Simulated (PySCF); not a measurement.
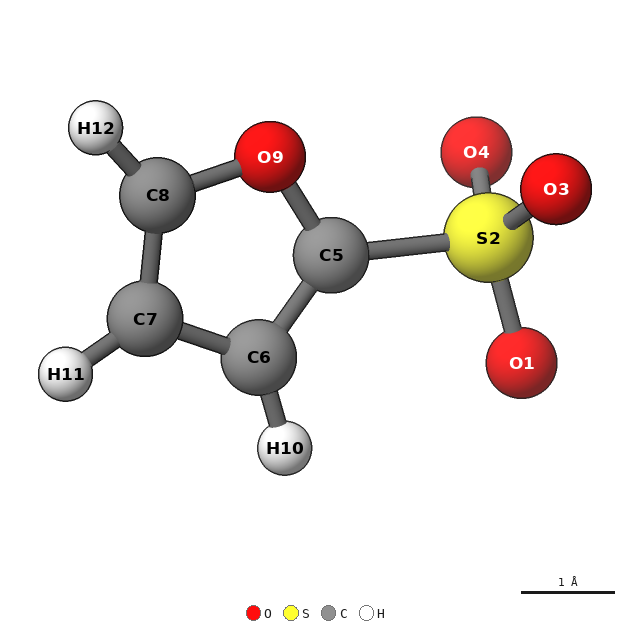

The view is orthographic, and the bar gives the scale. Charge −1, singlet. Computed geometry: GFN2-xTB optimisation. No frequency run is at hand to confirm it as a minimum.

Write Cartesian coordinates in Å in the frame of the picture: x to the right, y up, z towards the viewer, origin at the mean of the atomic positions.

```xyz
12
C4H3O4S
O    2.36  -1.07  -1.08
S    2.00   0.29  -0.70
O    2.73   0.82   0.44
O    1.87   1.22  -1.82
C    0.29   0.10  -0.09
C   -0.49  -1.01  -0.01
C   -1.73  -0.59   0.54
C   -1.59   0.75   0.76
O   -0.37   1.17   0.38
H   -0.21  -1.99  -0.33
H   -2.59  -1.19   0.75
H   -2.26   1.49   1.16
```

The TDDFT PBE0/def2-SVPD run behind this (12 atoms in its input) took 46 s of wall time on one thread (processor not recorded).
